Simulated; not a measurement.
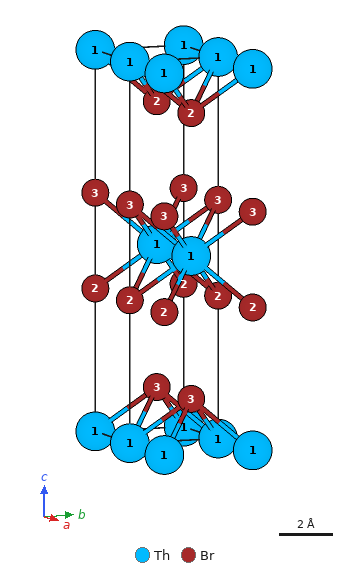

This is the input geometry for a relaxation of a crystal of ThBr2 (built on the MoSi2 type). The picture is a ball-and-stick view of the conventional cell (2 times the calculation's cell), repeated 2 × 1 × 1 with one cell outlined, seen slightly off an axis. Lengths and directions refer to the drawn axes.

Case: volume 31.922 Å^3/atom.

Method: DFT PBE, scalar-relativistic, plane waves, PAW.

The input:
```yaml
crystal:
  lattice:
    - [-1.8064501404, 1.8064501404, 7.3367766101]
    - [1.8064501404, -1.8064501404, 7.3367766101]
    - [1.8064501404, 1.8064501404, -7.3367766101]
  atoms:
    - { symbol: Th, position: [0.0, 0.0, 0.0] }
    - { symbol: Br, position: [0.3744976067, 0.3744976067, 0.0] }
    - { symbol: Br, position: [0.6255023933, 0.6255023933, 0.0] }
basis:
  ecutwfc: 420
  ecutrho_ratio: 4
kpoints:
  mp_grid: { grid: [14, 14, 14] }
hamiltonian:
  xc: pbe
scf:
  occupations: { method: gaussian, width: 0.05 }
output:
  forces: true
  stress: true
  eigenvalues: true
relax:
  f_tol: 0.01
  max_steps: 40
  cell: { stress_tol: 0.1, fix: [volume] }
```

Launched with:
```bash
dft run input.yaml --threads 2 --pin off --max-ram 3072MiB --backend cpu --events-out ev --progress --plain --runs-dir out
```

### Predict the outcome.

The energy falls by 0.5 meV per atom in 2 accepted moves (3 points after the start). Largest force component: 0.058 eV/Å at the start, 0.0022 eV/Å at the end. The pressure goes from −0.40 to 0.09 GPa. At 1 point the geometry stayed and the basis and grid were re-selected for the new cell (energy shift of less than 0.05 meV per atom at most each time). The largest moves relative to the cell, 0.018 Å, are those of Br2 and Br3. Br2 goes along +c. Th stays in place. The drawn cell changes at constant volume: a = b 3.613 → 3.601 Å (−0.3 %), c 14.674 → 14.769 Å (+0.6 %). Some distances before and after: Th1–Br2 3.149 → 3.139 Å. The space group stays I4/mmm (No. 139).

The structure at the end:

```
Th Br
1.0
    -1.80063    1.80063    7.38429
     1.80063   -1.80063    7.38429
     1.80063    1.80063   -7.38429
Th Br
1 2
Direct
  0.00000 0.00000 0.00000
  0.37574 0.37574 0.00000
  0.62426 0.62426 0.00000
```

Run time: the PBE fixed-volume relaxation behind this (3 atoms in its input) took 98 s on 2 threads of Arm Neoverse N1, with a peak memory of 0.65 GiB. The host was shared with other jobs. The program was a development build.
